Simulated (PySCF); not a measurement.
**AlHO2: geometry relaxation**

AlHO2, computed with RKS PBE0-D4/def2-TZVP, density fitting (PySCF 2.14.0).

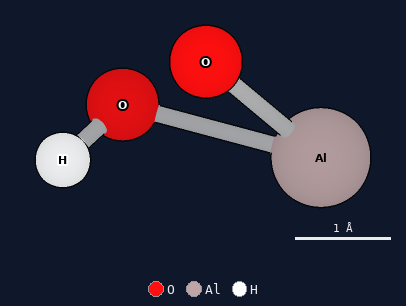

*The starting structure (ball-and-stick view, seen at a tilt). Sticks mark near contacts.*

The input:
```python
import json, numpy as np
from pyscf import gto, scf, dft, mp, cc
EV, BOHR = 27.211386245988, 0.529177210903
mol = gto.M(atom="""
O 0.650621 0.160560 1.733739
Al -0.880209 -0.288243 0.842904
O 1.134524 0.330627 0.322838
H 1.269494 1.303004 0.291007
""", basis="def2-tzvp", charge=0, spin=0, max_memory=4335, verbose=0)
def mean_field(mol, dm=None):
    mf = dft.RKS(mol, xc="pbe0").density_fit()
    mf.conv_tol = 1e-9; mf.grids.level = 4
    mf.kernel(dm0=dm)
    if not mf.converged: mf = mf.newton().run(mf.mo_coeff, mf.mo_occ)
    assert mf.converged
    return mf
def d4(mol):
    from pyscf.dispersion.dftd4 import DFTD4Dispersion
    real = gto.M(atom=[(mol.atom_pure_symbol(i), mol.atom_coord(i)) for i in range(4)], unit='B', charge=mol.charge, spin=None, basis='def2-svp', verbose=0)
    r = DFTD4Dispersion(real, xc="pbe0", atm=True).get_dispersion(grad=True); return r["energy"], r["gradient"]
def energy_and_gradient(mol, dm=None):
    mf = mean_field(mol, dm); e, g = d4(mol)
    return mf, (mf.e_tot + e) * EV, (mf.nuc_grad_method().kernel()[:4] + g) * EV / BOHR
out = {}
# rational-function steps on a BFGS-updated Hessian; the first Hessian (eV/A^2) comes from GFN2-xTB
H = np.load("h0.npy"); x = mol.atom_coords(unit="A").ravel(); dm = old = None; trust = 0.2; steps = []
for it in range(90):
    mol.set_geom_(x.reshape(-1, 3), unit="A"); mf, e, g = energy_and_gradient(mol, dm); g = g.ravel(); dm = mf.make_rdm1()
    print(f"relax step {it + 1}: E = {e:.6f} eV, largest force component {abs(g).max():.4f} eV/A", flush=True); steps.append([e, x.reshape(-1, 3).tolist(), (-g).reshape(-1, 3).tolist()])
    if abs(g).max() < 0.008: out['converged'] = True; break
    if old is not None:
        s, z = x - old[0], g - old[1]
        if s @ z > 1e-8: H = H + np.outer(z, z) / (s @ z) - np.outer(H @ s, H @ s) / (s @ H @ s)
        trust = max(0.03, trust / 2) if e > old[2] + 1e-4 else min(0.35, trust * 1.3)
    w, V = np.linalg.eigh(H); w = np.maximum(abs(w), 0.08); f = V.T @ g; M = np.diag(np.append(w, 0.0)); M[-1, :-1] = M[:-1, -1] = f
    dx = V @ (-f / (w - np.linalg.eigvalsh(M)[0])); big = np.linalg.norm(dx.reshape(-1, 3), axis=1).max(); dx *= min(1, trust / big)
    old = (x, g, e); x = x + dx
out.update(energy=e, forces=steps[-1][2], positions=steps[-1][1], steps=steps)
out['s2'] = mf.spin_square()[0]; out['nelec'] = mol.nelec
print(f"Total energy {out['energy']:.6f} eV, <S^2> {out['s2']:.4f}")
json.dump(out, open("out.json", "w"), default=float)
```

Run on 2 threads of AMD EPYC, 23 GiB of memory available, shared host.

Run as:
```bash
OMP_NUM_THREADS=2 python run.py
```

What the program printed:
```
relax step 1: E = -10699.762533 eV, largest force component 0.9478 eV/A
relax step 2: E = -10699.793270 eV, largest force component 0.2696 eV/A
relax step 3: E = -10699.795675 eV, largest force component 0.0813 eV/A
relax step 4: E = -10699.795911 eV, largest force component 0.0181 eV/A
relax step 5: E = -10699.795927 eV, largest force component 0.0033 eV/A
```

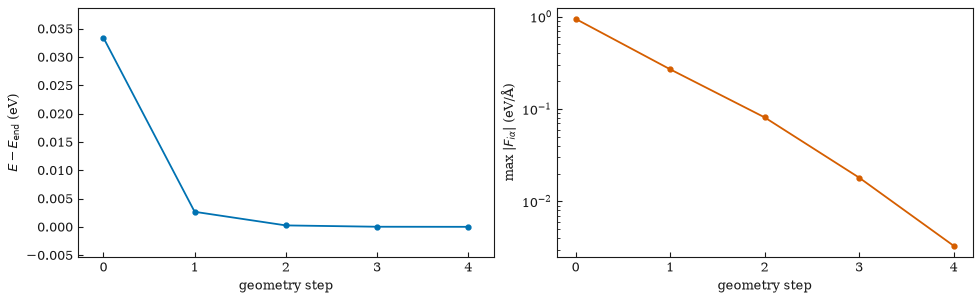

*Progress of the relaxation, step by step (the first geometry is step 0 here and step 1 in the log).*

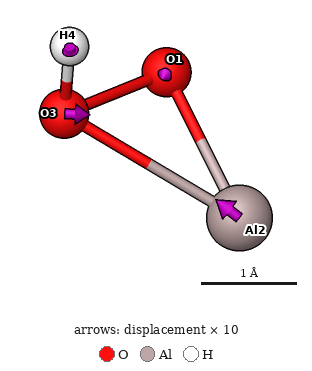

*The starting structure with the displacements as pink arrows, magnified 10 times (ball-and-stick view, seen at a tilt). The two geometries are laid on each other by the best rigid fit.*

After 4 geometry steps the energy has fallen by 0.033 eV. Largest force component: 0.95 eV/Å at the start, 0.0033 eV/Å at the end. The largest move after the best rigid fit is that of Al2, 0.033 Å. Largest moves by element: Al 0.033 Å, O 0.028 Å, H 0.017 Å. Among the contacts that change: Al2–O3 2.171 → 2.114 Å, O1–Al2 1.827 → 1.792 Å, O1–O3 1.501 → 1.469 Å, O3–H4 0.982 → 0.966 Å. (Atoms are counted from 1 in the order of the input.)

```
Total energy -10699.795927 eV, <S^2> 0.0000
```

Trajectory as extended XYZ (Å, eV, eV/Å), 5 frames, from step=1 to step=5:
```
4
Properties=species:S:1:pos:R:3:forces:R:3 step=1 energy=-10699.76253
O     0.6506    0.1606    1.7337   -0.2127  -0.0463  -0.9478
Al   -0.8802   -0.2882    0.8429    0.6043   0.1704   0.2198
O     1.1345    0.3306    0.3228   -0.3018   0.6576   0.7036
H     1.2695    1.3030    0.2910   -0.0907  -0.7813   0.0230
4
Properties=species:S:1:pos:R:3:forces:R:3 step=2 energy=-10699.79327
O     0.6418    0.1654    1.7169    0.2085   0.0373   0.1301
Al   -0.8392   -0.2744    0.8372   -0.2696  -0.0783  -0.1131
O     1.1037    0.3342    0.3322    0.0321  -0.0887   0.0236
H     1.2631    1.2835    0.2954    0.0285   0.1301  -0.0422
4
Properties=species:S:1:pos:R:3:forces:R:3 step=3 energy=-10699.79567
O     0.6327    0.1765    1.7192   -0.0813  -0.0227   0.0066
Al   -0.8539   -0.2774    0.8170    0.0668   0.0217   0.0389
O     1.1140    0.3312    0.3421    0.0153  -0.0153  -0.0497
H     1.2713    1.2823    0.2873   -0.0009   0.0165   0.0027
4
Properties=species:S:1:pos:R:3:forces:R:3 step=4 energy=-10699.79591
O     0.6332    0.1755    1.7138    0.0102   0.0063  -0.0141
Al   -0.8571   -0.2687    0.8231    0.0015   0.0004  -0.0044
O     1.1135    0.3279    0.3334   -0.0080   0.0117   0.0121
H     1.2733    1.2794    0.2796   -0.0041  -0.0181   0.0049
4
Properties=species:S:1:pos:R:3:forces:R:3 step=5 energy=-10699.79593
O     0.6336    0.1755    1.7095    0.0010  -0.0006   0.0026
Al   -0.8566   -0.2687    0.8182   -0.0033  -0.0009  -0.0013
O     1.1109    0.3296    0.3289    0.0009  -0.0006  -0.0004
H     1.2705    1.2807    0.2766    0.0009   0.0023  -0.0024
```

Results in brief:

| quantity | value |
| --- | --- |
| outcome | converged |
| total energy | −10699.7959 eV |
| largest force (length of the vector) at the end | 0.004 eV/Å |
| wall time | 12 s (CPU time 23 s) |
| peak memory | 1 GiB |
